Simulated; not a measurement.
**AlH6NSi: energies of removing a hydrogen from a Python script**

A script is to give energies of removing a hydrogen; the system is AlH6NSi. SMILES: [NH2][AlH][SiH3].

Program: the Python package of the program. Level of theory: PBE0+D3(BJ)/def2-TZVP. These are calculated values, not measurements.

### Step 1. The structure

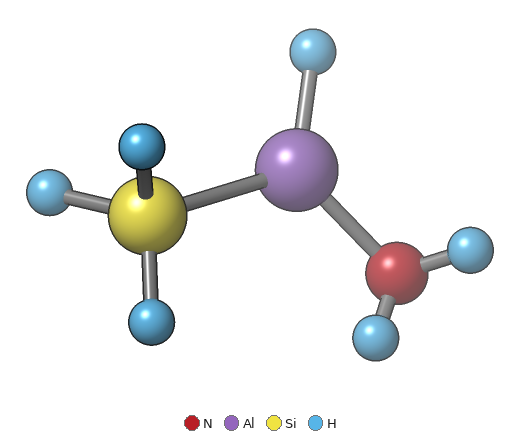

The starting structure, viewed from a chosen angle; nitrogen red, aluminium purple, silicon yellow, hydrogen blue.

No structure file is read: the coordinates are typed or built in the script.

### Step 2. The script

File bde_alh6nsi.py:

```python
"""X-H bond energies of AlH6NSi without relaxation."""

import dft as az
from ase import Atoms

BASIS_SET = "def2-TZVP"
XC = "PBE0"
DISPERSION = "d3bj"


def energy(molecule, charge=0, unpaired=0):
    calc = molecule.calculation().basis(gaussian=BASIS_SET).functional(XC, dispersion=DISPERSION)
    if charge:
        calc = calc.charge(charge)
    if unpaired:
        calc = calc.spin("collinear", total=unpaired)
    report = calc.run(threads=1).report
    if report["published_state_doubts"]:
        print("  doubts:", report["published_state_doubts"])
    return report["free_energy_ev"]

def without(molecule, index):
    rest = az.Crystal.molecule()
    for i, site in enumerate(molecule.cartesian_sites):
        if i != index:
            rest = rest.atom(site.symbol, site.position_ang)
    return rest

atoms = Atoms(["N", "Al", "Si", "H", "H", "H", "H", "H", "H"], positions=[
    (-1.4271, 1.0172, -1.1044),
    (-0.0008, 0.9499, 0.0879),
    (0.7358, -1.1536, 0.8089),
    (-1.6759, 0.0919, -1.3506),
    (-1.114, 1.4865, -2.0142),
    (0.7219, 2.3016, 0.5932),
    (2.1985, -1.3315, 0.425),
    (-0.0166, -2.1932, 0.2075),
    (0.6667, -1.215, 2.3295),
])
alh6nsi = az.Crystal.molecule_from_ase(atoms)

whole = energy(alh6nsi, 0)
hydrogen = energy(az.Crystal.molecule().atom("H", (0, 0, 0)), 0, 1)
print(f"E(molecule) = {whole:.5f} eV, E(H) = {hydrogen:.5f} eV")
for index in [4, 5, 8]:
    radical = energy(without(alh6nsi, index), 0, 1)
    print(f"H{index}: homolysis {23.060548 * (radical + hydrogen - whole):.1f} kcal/mol")
    anion = energy(without(alh6nsi, index), -1)
    print(f"H{index}: loss of a proton {23.060548 * (anion - whole):.1f} kcal/mol")
```

### Step 3. The calls as engine input

The package turns the script's settings into the engine's input (first run):

```yaml
crystal:
  periodic: [false, false, false]
  atoms:
    - { symbol: "N", position_ang: [-1.4271, 1.0172, -1.1044] }
    - { symbol: Al, position_ang: [-0.0008, 0.9499, 0.0879] }
    - { symbol: Si, position_ang: [0.7358, -1.1536, 0.8089] }
    - { symbol: H, position_ang: [-1.6759, 0.0919, -1.3506] }
    - { symbol: H, position_ang: [-1.114, 1.4865, -2.0142] }
    - { symbol: H, position_ang: [0.7219, 2.3016, 0.5932] }
    - { symbol: H, position_ang: [2.1985, -1.3315, 0.425] }
    - { symbol: H, position_ang: [-0.0166, -2.1932, 0.2075] }
    - { symbol: H, position_ang: [0.6667, -1.215, 2.3295] }
basis:
  gaussian:
    orbitals: def2-TZVP
hamiltonian:
  xc: pbe0
  dispersion: d3bj
```

### Step 4. Launch

Started as:

```bash
$ python bde_alh6nsi.py
```

The program printed:

```text
E(molecule) = -16055.32626 eV, E(H) = -13.63389 eV
H4: homolysis 116.2 kcal/mol
H4: loss of a proton 383.7 kcal/mol
H5: homolysis 82.0 kcal/mol
H5: loss of a proton 384.4 kcal/mol
H8: homolysis 84.9 kcal/mol
H8: loss of a proton 368.8 kcal/mol
```

Run time: 43 s. Hardware: 1 thread of Arm Neoverse V1, shared host; peak memory 0.49 GiB.

### Step 5. What changed from run to run

The engine's inputs for some of the other runs:

Run 3, against run 1:

```diff
@@ -8 +7,0 @@
-    - { symbol: H, position_ang: [-1.114, 1.4865, -2.0142] }
@@ -18,0 +18,3 @@
+magnetization:
+  spin_polarized: true
+  initial_magnetization: 1.0
```

Run 4, against run 1:

```diff
@@ -8 +7,0 @@
-    - { symbol: H, position_ang: [-1.114, 1.4865, -2.0142] }
@@ -18,0 +18 @@
+total_charge: -1.0
```

Run 8, against run 1:

```diff
@@ -12 +11,0 @@
-    - { symbol: H, position_ang: [0.6667, -1.215, 2.3295] }
@@ -18,0 +18 @@
+total_charge: -1.0
```

### Step 6. What the script built

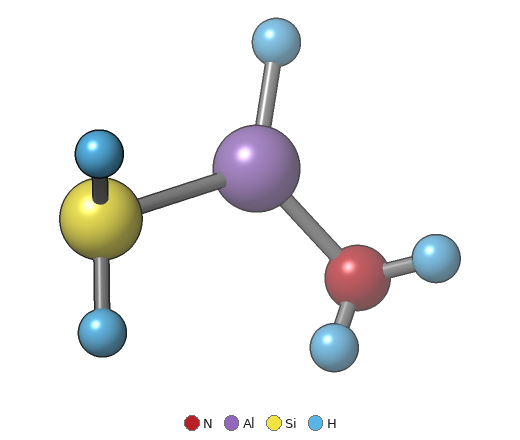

The system of run 8 as the script built it (8 atoms; nitrogen red, aluminium purple, silicon yellow, hydrogen blue).

### Step 7. What each run gave

One row for each of the 8 runs:

| run | system | unpaired or total moment | energy (eV) | <S²> | SCF cycles | CPU time (s) |
| --- | --- | --- | --- | --- | --- | --- |
| 1 | AlH6NSi | not set | -16055.3263 | 0.00 | 15 | 3.4 |
| 2 | H | 1 | -13.6339 | 0.75 | 8 | 0.05 |
| 3 | AlH5NSi | 1 | -16036.6524 | 0.75 | 30 | 16 |
| 4 | AlH5NSi, charge -1 | not set | -16038.6866 | 0.00 | 17 | 3.5 |
| 5 | AlH5NSi | 1 | -16038.1370 | 0.75 | 19 | 6.3 |
| 6 | AlH5NSi, charge -1 | not set | -16038.6573 | 0.00 | 18 | 3.5 |
| 7 | AlH5NSi | 1 | -16038.0114 | 0.76 | 18 | 6.3 |
| 8 | AlH5NSi, charge -1 | not set | -16039.3324 | 0.00 | 17 | 3.6 |

Totals carry meaning only in balanced differences at one level of theory.

### Step 8. Summary of results

| quantity | value |
| --- | --- |
| weakest bond to hydrogen among those tried (homolysis) | H5 (counted from 0), 82.0 kcal/mol |
| easiest loss of a proton among those tried | H8, 368.8 kcal/mol |
| runs compared | 8 |

What this shows: Atoms are numbered as in the script, from 0. The fragments aren't relaxed and zero-point energy is left out, so these aren't bond dissociation enthalpies. Losing a bare proton in the gas phase costs far more than homolysis, as charges must be parted. All 8 runs converged (8 to 30 cycles). What to keep in mind:
- The geometry is a force-field or estimated start, not a minimum of this method, and the basis set is short of its limit. All parts are taken at fixed geometry, without zero-point energy.
- Anions want diffuse functions, which this basis lacks.
